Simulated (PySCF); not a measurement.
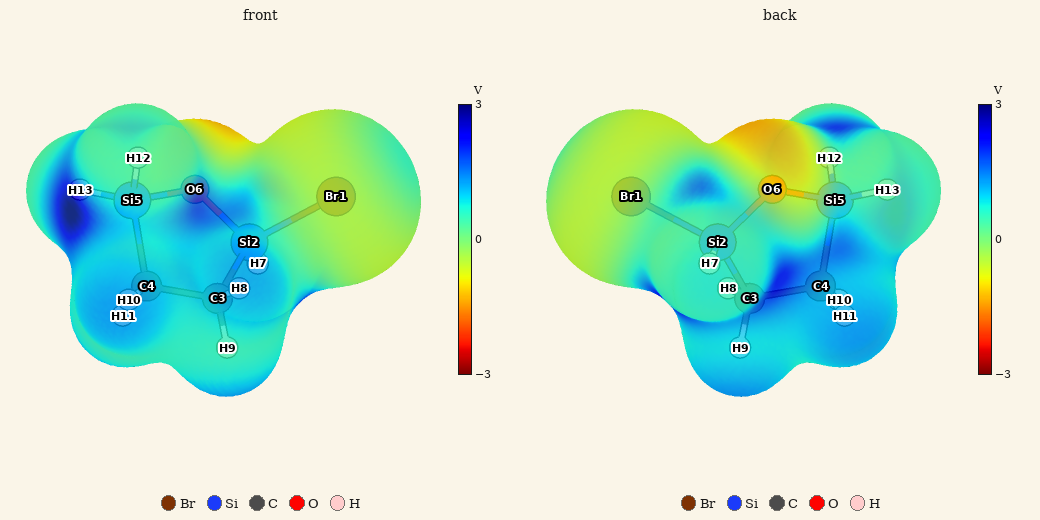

*C2H7BrOSi2. The molecular electrostatic potential painted on the density surface at 0.004 e/bohr³, seen from the front and from behind; red is negative and blue positive.*

Geometry: GFN2-xTB.

These are results of PySCF 2.14.0, PBE0/def2-SVPD, SCF density, gas phase, not measurements.

```xyz
13

Br   -0.5569    3.1578    0.9421
Si    0.0552    1.0554    1.1479
C    -1.1811   -0.1212    0.3139
C    -0.3477   -1.1374   -0.4839
Si    1.2739   -0.2796   -1.0185
O     1.3446    0.8412    0.1850
H     0.4643    0.8125    2.5164
H    -1.8160    0.4454   -0.3731
H    -1.8528   -0.6236    1.0105
H    -0.9278   -1.5474   -1.3105
H    -0.1000   -1.9820    0.1644
H     1.1663    0.4605   -2.2689
H     2.4737   -1.0811   -0.8430
```

Which sites attract a positive test charge, and which a negative one?

A positive charge is drawn to the negative regions and a negative charge to the positive ones. The most negative region (about −1.3 V) lies over O6, the most positive (about +2.8 V) over Si5. Br1 shows a σ-hole: about +0.6 V at the tip opposite its bond, against about −0.5 V on its flanks. O6 is a likely acceptor of a hydrogen bond.

The TDDFT PBE0/def2-SVPD run behind this (13 atoms in its input) needed 41 s of wall time on one thread of Arm Neoverse V1, with a peak memory of 0.86 GiB. The host was shared with other jobs, which can slow a run.
